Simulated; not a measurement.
## TiZnB in the AlB2 type: lattice stability ahead of a resistivity run

The plan: relax TiZnB in the AlB2 type, check its phonons, and, if the lattice is stable, compute its Eliashberg function and ρ(T).

Main program and level: unnamed code; DFT PBEsol, scalar-relativistic, plane waves, PAW; PAW set soft_1.

The structure was built from a prototype and need not be the compound's stable phase.

### Step 1. The structure

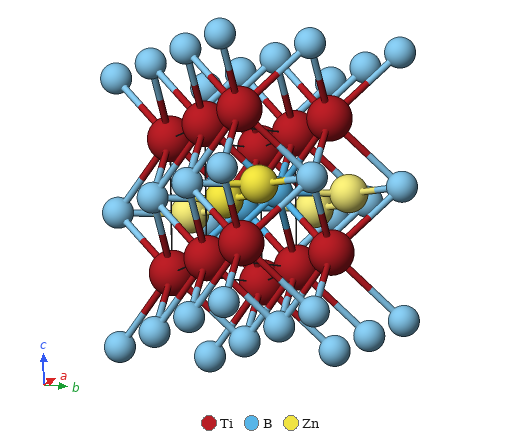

Start, viewed slightly off an axis; titanium red, boron blue, zinc yellow. 2×1×1 cells are drawn. Some periodic images of atoms are drawn too.

Coordinates:

```cif
data_structure
_symmetry_space_group_name_H-M 'P 1'
_symmetry_Int_Tables_number 1
_cell_length_a 3.5235
_cell_length_b 3.5235
_cell_length_c 3.6997
_cell_angle_alpha 90.000
_cell_angle_beta 90.000
_cell_angle_gamma 120.000
_cell_volume 39.78
loop_
_atom_site_label
_atom_site_type_symbol
_atom_site_fract_x
_atom_site_fract_y
_atom_site_fract_z
_atom_site_occupancy
Ti1 Ti 0.00000 0.00000 0.00000 1
B2 B 0.33333 0.66667 0.50000 1
Zn3 Zn 0.66667 0.33333 0.50000 1
```

### Step 2. Quick single point

A single point on a coarse mesh shows the starting pressure, whether the crystal is a metal and what a step costs.

Input file input.yaml:

```yaml
crystal:
  lattice:
    - [3.52353, 0.0, 0.0]
    - [-1.76176, 3.05146, 0.0]
    - [0.0, 0.0, 3.6997]
  atoms:
    - { symbol: Ti, position: [0.0, 0.0, 0.0] }
    - { symbol: B, position: [0.33333333, 0.66666667, 0.5] }
    - { symbol: Zn, position: [0.66666667, 0.33333333, 0.5] }
kpoints:
  mp_grid: { grid: [6, 6, 6] }
hamiltonian:
  xc: pbesol
  pseudopotentials: { kind: paw, paw: { folder: soft_1 }, xc_functional: pbe }
scf:
  occupations: { method: gaussian, width: 0.1 }
output:
  forces: true
  stress: true
  eigenvalues: true
```

Launch:

```bash
$ dft run input.yaml --threads 4 --pin off --max-ram 12288MiB --backend cpu --events-out ev --progress --plain --runs-dir out
```

Numbers of over 12 decimals in the logs are rounded to 6 here.

The log of the run:

```text
[the first part of the log is left out]
Entropy (-TS):   -0.009650 eV (-3.217 meV/atom)
Fermi energy:    11.049827 eV
--- Per-component energies (eV) ---
  E_band       = -115.254201
  E_kinetic    = 471.856658
  E_local      = -2768.299823  (includes V_loc(G=0)·N_el)
  E_nonlocal   = 882.397111
  E_hartree    = 1059.576480
  E_xc         = -225.346834
  E_vxc        = -234.476060  (∫ρ·V_xc dr)
  E_paw        = -2946.101140  (= ΣΔE_a)
  E_vpaw       = -585.885237  (= ΣTr[D̂ρ^β])
  E_aug_tail   = -0.000325  (compensation charges beyond the density's cutoff)
  E_ewald      = -2382.572779
  E_core_change = 0.951451  (= ΣΔE_core)
  E_smearing   = -0.009650  (= −TS)
  E_closure    = 0.000000  (closes the sum)
  Σ components = -5907.548852   (vs F -5907.548852, Δ=0.00e0)
--- Forces (eV/Å), atoms counted from 1 ---
  atom   1  Ti    -0.00000000     0.00000000    -0.00000000
  atom   2  B     -0.00000000    -0.00000000    -0.00000000
  atom   3  Zn     0.00000000     0.00000000     0.00000000
  max |Σ_I F_I| component: 1.06e-16 eV/Å
--- Stress (GPa, compression-positive) ---
       -6.961734      -0.000000       0.000000
       -0.000000      -6.961734       0.000000
        0.000000       0.000000     -25.156078
  P = ⅓ Tr σ = -13.0265 GPa (-130.265 kbar)
--- Band table (eV; the first three rows and the last of 28) ---
  k-point 0: bands = ["-45.8266", "-22.1866", "-22.0946", "-22.0946", "0.8445", "3.5407", "3.5407", "3.8833", "4.0873", "4.0873", "10.6261", "10.7622", "10.7958", "10.7958", "12.5741", "12.5741", "14.9250", "14.9250"]
  k-point 1: bands = ["-45.8261", "-22.1962", "-22.0940", "-22.0940", "1.0624", "3.5304", "3.5304", "3.9633", "4.0748", "4.0748", "8.9751", "10.9999", "10.9999", "11.6832", "12.3558", "12.3558", "14.7421", "14.7421"]
  k-point 2: bands = ["-45.8250", "-22.2152", "-22.0926", "-22.0926", "1.5691", "3.5125", "3.5125", "4.0471", "4.0471", "4.2385", "7.0841", "11.5286", "11.5286", "12.0021", "12.0021", "12.2836", "14.1398", "14.1398"]
  k-point 27: bands = ["-45.8169", "-22.2081", "-22.1443", "-22.1443", "3.1526", "3.8317", "3.9176", "3.9358", "4.0025", "6.0003", "6.2750", "8.2179", "9.5599", "10.0583", "12.9343", "13.7969", "14.2555", "14.4509"]
```

It took 0.68 s on 4 threads of INTEL XEON PLATINUM 8581C at 2.10GHz (Emerald Rapids), shared host; peak memory 0.4 GiB; 1.9 s of CPU time.

This step gave:

```yaml
pressure: -13.03 GPa
volume_per_atom: 13.26 Å³/atom
metallic_on_mesh: yes
gap_on_the_k_mesh: 0 eV
```

The start is at -13 GPa on this mesh and has no gap.

### Step 3. Rough relaxation

The start is far from rest, so a relaxation with loose thresholds does the first part.

Edit input.yaml of step 2 so:

```diff
@@ -20 +20,6 @@
   eigenvalues: true
+relax:
+  adjacent_minimum: "off"
+  f_tol: 0.05
+  max_steps: 80
+  cell: { stress_tol: 0.5 }
```

The log of the run:

```text
[...]
Crystal: 3 atoms, lattice volume = 39.779 Å³
Basis set: ecut = 420 eV, 775 PW (Γ), exchange–correlation on 48×48×50 points (8 copies of the dense FFT grid, shifted against one another)
Bands: 18, of which v1, the nominal top of the filled ones, is band 14 counted from 1 (13 counted from 0)
Symmetry: 12 space group operations
[...]
k-points: 28 of 216 (time reversal used)
[...]
SCF iter   1: F=—  HF=-5908.889496 eV  |F-HF|=—  |Δ(HF+E_count)|=         —  Δρ=1.27e-1  dr2=6.06e0  ethr=3.10e-3  ⟨swp⟩=5.0  Hψ=2471  notcnv=0
[...]
SCF iter   9: F=-5907.548852 eV  HF=-5907.548852 eV  |F-HF|=1.18e-10  |Δ(HF+E_count)|=   5.01e-8  Δρ=8.91e-7  dr2=2.21e-10  ethr=3.70e-10  ⟨swp⟩=5.6  Hψ=1891  notcnv=0
SCF 1 converged in 9 iterations: F = -5907.548852 eV  dr2 = 2.21e-10
[...]
relax step   1: F+E_penalty+E_count = -5907.54885157 eV  Δ(F+E_penalty+E_count) = +0.000e0 eV  max|allowed force component| = 1.326e-16 eV/Å  Δτ_max = 0.0000 Å  P = -13.027 GPa  Ω = 39.779 Å³  (9 SCF iters, dr2 threshold 1.00e-7 eV, accepted)
Crystal: 3 atoms, lattice volume = 37.443 Å³
Basis set: ecut = 420 eV, 749 PW (Γ), exchange–correlation on 48×48×50 points (8 copies of the dense FFT grid, shifted against one another)
[...]
iter 1 solved again at ethr=1.18e-4 eV; its pass at ethr=3.10e-3 eV (dr2=3.19e-2 eV) is discarded
[...]
SCF iter   6: F=-5907.819952 eV  HF=-5907.819952 eV  |F-HF|=4.31e-8  |Δ(HF+E_count)|=   7.98e-7  Δρ=1.44e-5  dr2=4.29e-8  ethr=1.11e-9  ⟨swp⟩=4.1  Hψ=2409  notcnv=0
SCF 2 converged in 6 iterations: F = -5907.819952 eV  dr2 = 4.29e-8
relax step   2: F+E_penalty+E_count = -5907.81995182 eV  Δ(F+E_penalty+E_count) = -2.711e-1 eV  max|allowed force component| = 1.966e-16 eV/Å  Δτ_max = 0.0000 Å  P = -7.361 GPa  Ω = 37.443 Å³  energy of the carried Pulay correction = +1.123e-3 eV  (6 SCF iters, dr2 threshold 3.00e-7 eV, accepted)
Crystal: 3 atoms, lattice volume = 35.469 Å³
Basis set: ecut = 420 eV, 677 PW (Γ), exchange–correlation on 48×48×50 points (8 copies of the dense FFT grid, shifted against one another)
[...]
SCF iter   6: F=-5907.957464 eV  HF=-5907.957464 eV  |F-HF|=3.89e-8  |Δ(HF+E_count)|=   3.41e-8  Δρ=1.19e-5  dr2=3.13e-8  ethr=1.11e-9  ⟨swp⟩=5.5  Hψ=2709  notcnv=0
SCF 3 converged in 6 iterations: F = -5907.957464 eV  dr2 = 3.13e-8
relax step   3: F+E_penalty+E_count = -5907.95746380 eV  Δ(F+E_penalty+E_count) = -1.375e-1 eV  max|allowed force component| = 1.812e-16 eV/Å  Δτ_max = 0.0000 Å  P = -0.935 GPa  Ω = 35.469 Å³  energy of the carried Pulay correction = +2.124e-3 eV  (6 SCF iters, dr2 threshold 3.00e-7 eV, accepted)
[...]
relax step   4: F+E_penalty+E_count = -5907.98540781 eV  Δ(F+E_penalty+E_count) = -2.794e-2 eV  max|allowed force component| = 1.519e-16 eV/Å  Δτ_max = 0.0000 Å  P = +1.347 GPa  Ω = 34.726 Å³  energy of the carried Pulay correction = +2.508e-3 eV  (6 SCF iters, dr2 threshold 3.00e-7 eV, accepted)
[...]
relax step   5: F+E_penalty+E_count = -5907.98839908 eV  Δ(F+E_penalty+E_count) = -2.991e-3 eV  max|allowed force component| = 1.897e-16 eV/Å  Δτ_max = 0.0000 Å  P = -0.730 GPa  Ω = 35.066 Å³  energy of the carried Pulay correction = +2.322e-3 eV  (6 SCF iters, dr2 threshold 3.00e-7 eV, accepted)
[...]
relax step   6: F+E_penalty+E_count = -5907.99113166 eV  Δ(F+E_penalty+E_count) = -2.733e-3 eV  max|allowed force component| = 1.835e-16 eV/Å  Δτ_max = 0.0000 Å  P = -0.675 GPa  Ω = 34.967 Å³  energy of the carried Pulay correction = +2.370e-3 eV  (6 SCF iters, dr2 threshold 3.00e-7 eV, accepted)
[...]
relax step   7: F+E_penalty+E_count = -5907.97500428 eV  Δ(F+E_penalty+E_count) = +1.613e-2 eV  max|allowed force component| = 1.835e-16 eV/Å  Δτ_max = 0.0000 Å  P = +0.541 GPa  Ω = 34.319 Å³  energy of the carried Pulay correction = +2.700e-3 eV  (6 SCF iters, dr2 threshold 3.00e-7 eV, rejected (line search))
[...]
relax step   8: F+E_penalty+E_count = -5907.99307988 eV  Δ(F+E_penalty+E_count) = -1.948e-3 eV  max|allowed force component| = 2.251e-16 eV/Å  Δτ_max = 0.0000 Å  P = -0.093 GPa  Ω = 34.777 Å³  energy of the carried Pulay correction = +2.469e-3 eV  (7 SCF iters, accepted)
Basis set: ecut = 420 eV, 653 PW (Γ), exchange–correlation on 48×48×48 points (8 copies of the dense FFT grid, shifted against one another)
[...]
SCF iter   6: F=-5907.991327 eV  HF=-5907.991327 eV  |F-HF|=9.09e-12  |Δ(HF+E_count)|=  8.91e-11  Δρ=2.12e-7  dr2=9.33e-12  ethr=1.00e-12  ⟨swp⟩=2.0  Hψ=1709  notcnv=0
SCF 9 converged in 6 iterations: F = -5907.991327 eV  dr2 = 9.33e-12
relax step   9: F+E_penalty+E_count = -5907.99132663 eV  Δ(F+E_penalty+E_count) = +1.753e-3 eV  max|allowed force component| = 1.866e-16 eV/Å  Δτ_max = 0.0000 Å  P = -0.101 GPa  Ω = 34.777 Å³  stress off target by 4.66e-1 GPa  SCF on the basis re-selected at this cell (its energy is not comparable with the rows above)  (6 SCF iters)
basis re-selected at this cell: Δ(F+E_penalty+E_count) = +1.753e-3 eV, ΔP = -0.009 GPa vs the last step (what re-selecting the basis moved, of the pressure what is left beyond the Pulay correction that the steps carried, after the strain that the cell walked since its last selection, with what the two solves' SCF thresholds leave and, on support functions, any second-order correction that the steps lacked; it is no measure of the basis error at this ecutwfc). The dense FFT grid was sized anew with the basis: this SCF ran on 24×24×24 points, the steps before it on 24×24×25, so part of this shift can come from that change (see relax.cell in the input reference). [rest of the remark cut]
SCF converged after 6 iterations
Free energy (F): -5907.991327 eV
[...]
Internal energy: -5907.980123 eV  (E = F + TS)
E sigma→0 (E₀):  -5907.985725 eV
Entropy (-TS):   -0.011204 eV (-3.735 meV/atom)
Fermi energy:    13.369257 eV
[...]
--- Stress (GPa, compression-positive) ---
        0.080654      -0.000000      -0.000000
        0.000000       0.080654       0.000000
       -0.000000       0.000000      -0.465682
  P = ⅓ Tr σ = -0.1015 GPa (-1.015 kbar)
--- Band table (eV; the first three rows and the last of 28) ---
  k-point 0: bands = [... 10 lower, 11.9100, 11.9100, 12.7339, 14.9403, 15.1943, 15.1943, 17.6154, 17.6154]
  k-point 1: bands = [... 10 lower, 11.8912, 12.2680, 12.2680, 14.5833, 14.5833, 14.7927, 17.5640, 17.5640]
  k-point 2: bands = [... 10 lower, 9.5935, 13.2359, 13.2359, 13.8051, 13.8051, 15.6350, 16.5608, 16.5608]
  k-point 27: bands = [... 10 lower, 8.2761, 10.5470, 11.1011, 11.8821, 15.7005, 16.6479, 16.6891, 17.0261]
--- Relaxed structure (8 steps of the walk, 7 accepted, 1 SCFs on fresh bases) ---
  F+E_penalty+E_count = -5907.99132663 eV   max|allowed force component| = 1.866e-16 eV/Å   (the final SCF, on the basis selected at the relaxed cell)
  cell:  # Å, volume = 34.7767 Å³
    - [3.580359, -2.933313397181072e-6, 8.942192490923385e-18]
    - [-1.790177, 3.100683, -4.471089900828611e-18]
    - [9.389295605759831e-18, 0, 3.132598]
  atoms:
    - { symbol: Ti, position: [0, 0, 0] }
    - { symbol: B, position: [0.333333, 0.666667, 0.500000] }
    - { symbol: Zn, position: [0.666667, 0.333333, 0.500000] }
```

Run time: 8.4 s. Hardware: 4 threads; peak memory 0.43 GiB.

The steps of the relaxation:

| step | energy less that of the first step (eV) | largest force component (eV/Å) | pressure (GPa) | volume (Å³) |
| --- | --- | --- | --- | --- |
| 1 | 0.0000 | 0.0000 | -13.03 | 39.78 |
| 2 | -0.2711 | 0.0000 | -7.36 | 37.44 |
| 3 | -0.4086 | 0.0000 | -0.94 | 35.47 |
| 4 | -0.4366 | 0.0000 | 1.35 | 34.73 |
| 5 | -0.4395 | 0.0000 | -0.73 | 35.07 |
| 6 | -0.4423 | 0.0000 | -0.68 | 34.97 |
| 7 | -0.4262 | 0.0000 | 0.54 | 34.32 |
| 8 | -0.4442 | 0.0000 | -0.09 | 34.78 |
| 9* | -0.4425 | 0.0000 | -0.10 | 34.78 |

Relaxation steps marked * repeat the geometry before them on a plane-wave basis chosen anew for their cell, so energy and pressure can jump there. Relaxation step 7 was tried and not accepted.

Forces are held to the 12 operations that the run works with; a distortion that breaks them can't arise in this run.

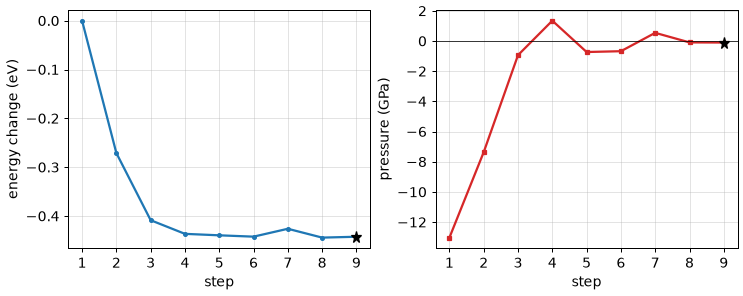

Energy and pressure along the relaxation. Stars mark steps on a basis chosen anew.

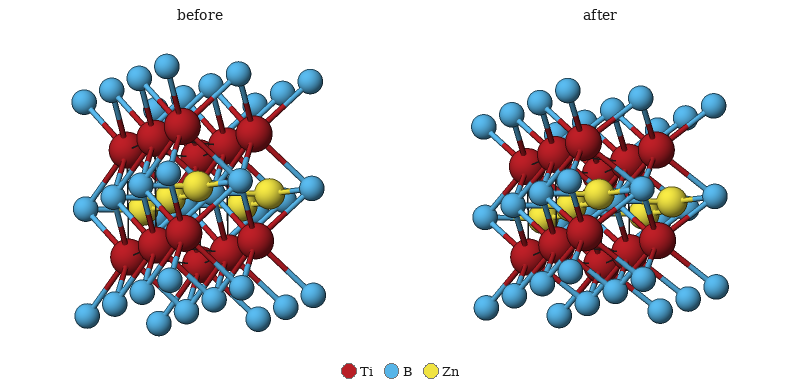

The structure before and after the relaxation, drawn at the same scale.

| cell as run | before | after | change |
| --- | --- | --- | --- |
| a (Å) | 3.524 | 3.580 | +1.6 % |
| b (Å) | 3.524 | 3.580 | +1.6 % |
| c (Å) | 3.700 | 3.133 | -15.3 % |
| volume (Å³/atom) | 13.26 | 11.59 | -12.6 % |

The relaxed structure:

```cif
data_structure
_symmetry_space_group_name_H-M 'P 1'
_symmetry_Int_Tables_number 1
_cell_length_a 3.5804
_cell_length_b 3.5804
_cell_length_c 3.1326
_cell_angle_alpha 90.000
_cell_angle_beta 90.000
_cell_angle_gamma 120.000
_cell_volume 34.78
loop_
_atom_site_label
_atom_site_type_symbol
_atom_site_fract_x
_atom_site_fract_y
_atom_site_fract_z
_atom_site_occupancy
Ti1 Ti 0.00000 0.00000 0.00000 1
B2 B 0.33333 0.66667 0.50000 1
Zn3 Zn 0.66667 0.33333 0.50000 1
```

This step gave:

| Quantity | Value |
| --- | --- |
| pressure | -0.1015 GPa |
| volume per atom | 11.59 Å³/atom |

The largest force is now zero by symmetry and the largest stress component 0.47 GPa.

### Step 4. Relaxing cell and atoms

Lattice constant and positions set the bands and the force constants, so the cell is relaxed first.

input.yaml, the sections that differ from step 3:

```yaml
crystal:
  lattice:
    - [3.5803592076, -2.9333e-06, 0.0]
    - [-1.7901770635, 3.1006834951, 0.0]
    - [0.0, 0.0, 3.1325979002]
  atoms:
    - { symbol: Ti, position: [0.0, 0.0, 0.0] }
    - { symbol: B, position: [0.3333333333, 0.6666666667, 0.5] }
    - { symbol: Zn, position: [0.6666666667, 0.3333333333, 0.5] }
kpoints:
  mp_grid: { grid: [9, 9, 10] }
relax:
  adjacent_minimum: "off"
  f_tol: 0.005
  max_steps: 80
  cell: { stress_tol: 0.05 }
# hamiltonian, scf, output: as in step 3
```

The log of the run:

```text
[the first part of the log is left out]
  E_paw        = -2947.510369  (= ΣΔE_a)
  E_vpaw       = -588.275485  (= ΣTr[D̂ρ^β])
  E_aug_tail   = -0.000343  (compensation charges beyond the density's cutoff)
  E_ewald      = -2496.909040
  E_core_change = 0.951451  (= ΣΔE_core)
  E_smearing   = -0.007647  (= −TS)
  E_closure    = -0.000000  (closes the sum)
  Σ components = -5907.988096   (vs F -5907.988096, Δ=0.00e0)
[...]
--- Stress (GPa, compression-positive) ---
        0.028840       0.000000       0.000000
        0.000000       0.028840      -0.000000
        0.000000      -0.000000       0.005744
  P = ⅓ Tr σ = 0.0211 GPa (0.211 kbar)
--- Band table (eV; the first three rows and the last of 72) ---
[...]
--- Relaxed structure (5 steps of the walk, 5 accepted, 1 SCFs on fresh bases) ---
[...]
cell:  # Å, volume = 34.5760 Å³
    - [3.609336, -2.957032442843794e-6, -8.995572881210909e-19]
    - [-1.804665, 3.125778, 4.497780058142715e-19]
    - [-7.870582554673345e-19, 0, 3.064710]
  atoms:
    - { symbol: Ti, position: [0, 0, 0] }
    - { symbol: B, position: [0.333333, 0.666667, 0.500000] }
    - { symbol: Zn, position: [0.666667, 0.333333, 0.500000] }
```

The job ended after 9.9 s (4 threads; peak memory 0.48 GiB; 36 s of CPU time).

Relaxation path:

| step | energy less that of the first step (eV) | largest force component (eV/Å) | pressure (GPa) | volume (Å³) |
| --- | --- | --- | --- | --- |
| 1 | 0.0000 | 0.0000 | -0.14 | 34.78 |
| 2 | -0.0011 | 0.0000 | 0.22 | 34.67 |
| 3 | -0.0014 | 0.0000 | 0.23 | 34.40 |
| 4 | -0.0030 | 0.0000 | -0.09 | 34.58 |
| 5 | -0.0030 | 0.0000 | 0.02 | 34.58 |
| 6 | -0.0029 | 0.0000 | 0.02 | 34.58 |

The log counts 1 steps on a newly chosen plane-wave basis, not all of them marked here; energy and pressure can jump at such steps.

| conventional cell, symmetrised | before | after | change |
| --- | --- | --- | --- |
| a (Å) | 3.580 | 3.609 | +0.8 % |
| b (Å) | 3.580 | 3.609 | +0.8 % |
| c (Å) | 3.133 | 3.065 | -2.2 % |
| volume (Å³/atom) | 11.59 | 11.53 | -0.6 % |

The relaxed structure:

```xyz
3
Lattice="3.6093 0.0000 0.0000 -1.8047 3.1258 0.0000 0.0000 0.0000 3.0647" Properties=species:S:1:pos:R:3 pbc="T T T"
Ti    0.0000    0.0000    0.0000
B     0.0000    2.0839    1.5324
Zn    1.8047    1.0419    1.5324
```

Numbers from this step:

| Quantity | Value |
| --- | --- |
| pressure | 0.02114 GPa |
| volume per atom | 11.53 Å³/atom |

The largest force is now zero by symmetry and the largest stress component 0.029 GPa.

### Step 5. Relaxing tightly for phonons

No force is left; the cell is relaxed once more with another smearing and tight thresholds.

input.yaml, the sections that differ from step 4:

```yaml
crystal:
  lattice:
    - [3.6093355608, -2.957e-06, 0.0]
    - [-1.8046652195, 3.125777765, 0.0]
    - [0.0, 0.0, 3.0647101994]
  atoms:
    - { symbol: Ti, position: [0.0, 0.0, 0.0] }
    - { symbol: B, position: [0.3333333333, 0.6666666667, 0.5] }
    - { symbol: Zn, position: [0.6666666667, 0.3333333333, 0.5] }
scf:
  occupations: { method: methfessel_paxton, width: 0.2 }
relax:
  adjacent_minimum: "off"
  f_tol: 0.001
  max_steps: 60
  cell: { stress_tol: 0.01 }
# kpoints, hamiltonian, output: as in step 4
```

The log of the run:

```text
[the first part of the log is left out]
  E_paw        = -2947.551631  (= ΣΔE_a)
  E_vpaw       = -588.341012  (= ΣTr[D̂ρ^β])
  E_aug_tail   = -0.000339  (compensation charges beyond the density's cutoff)
  E_ewald      = -2497.568693
  E_core_change = 0.951451  (= ΣΔE_core)
  E_smearing   = -0.000819  (= −TS)
  E_closure    = 0.000000  (closes the sum)
  Σ components = -5907.984385   (vs F -5907.984385, Δ=0.00e0)
[...]
--- Stress (GPa, compression-positive) ---
        0.000259      -0.000000      -0.000000
       -0.000000       0.000259       0.000000
       -0.000000       0.000000      -0.001068
  P = ⅓ Tr σ = -0.0002 GPa (-0.002 kbar)
--- Band table (eV; the first three rows and the last of 72) ---
[...]
--- Relaxed structure (5 steps of the walk, 5 accepted, 1 SCFs on fresh bases) ---
[...]
cell:  # Å, volume = 34.5461 Å³
    - [3.615578, -2.9621505128458016e-6, 0.0]
    - [-1.807786, 3.131184, 0.0]
    - [0.0, 0.0, 3.051494]
  atoms:
    - { symbol: Ti, position: [0, 0, 0.0] }
    - { symbol: B, position: [0.333333, 0.666667, 0.5] }
    - { symbol: Zn, position: [0.666667, 0.333333, 0.5] }
```

Wall time 9.3 s (4 threads); peak memory 0.48 GiB.

Step by step:

| step | energy less that of the first step (eV) | largest force component (eV/Å) | pressure (GPa) | volume (Å³) |
| --- | --- | --- | --- | --- |
| 1 | 0.0000 | 0.0000 | 0.01 | 34.58 |
| 2 | 0.0000 | 0.0000 | 0.05 | 34.56 |
| 3 | -0.0001 | 0.0000 | -0.13 | 34.56 |
| 4 | -0.0001 | 0.0000 | 0.02 | 34.54 |
| 5 | -0.0001 | 0.0000 | 0.00 | 34.55 |
| 6 | -0.0001 | 0.0000 | 0.00 | 34.55 |

The log counts 1 steps on a newly chosen plane-wave basis, not all of them marked here; energy and pressure can jump at such steps.

| conventional cell, symmetrised | before | after | change |
| --- | --- | --- | --- |
| a (Å) | 3.609 | 3.616 | +0.2 % |
| b (Å) | 3.609 | 3.616 | +0.2 % |
| c (Å) | 3.065 | 3.051 | -0.4 % |
| volume (Å³/atom) | 11.53 | 11.52 | -0.1 % |

The relaxed structure:

```xyz
3
Lattice="3.6156 0.0000 0.0000 -1.8078 3.1312 0.0000 0.0000 0.0000 3.0515" Properties=species:S:1:pos:R:3 pbc="T T T"
Ti    0.0000    0.0000    0.0000
B     0.0000    2.0875    1.5257
Zn    1.8078    1.0437    1.5257
```

Numbers from this step:

- pressure: -1.83e-4 GPa
- volume per atom: 11.52 Å³/atom

The largest force is now zero by symmetry and the largest stress component 0.0011 GPa, small enough for phonons.

(Continued in part 2 of 3.)

[Logs are printed without paths, hosts, clocks, repeated set-up lines and the standing remarks that a program may print on its own settings, such as how far it seeks lower states.]

[Hosts, paths, dates, database ids (printed as entryN), source tags and the programs' standing remarks are cut or masked in the printed files.]
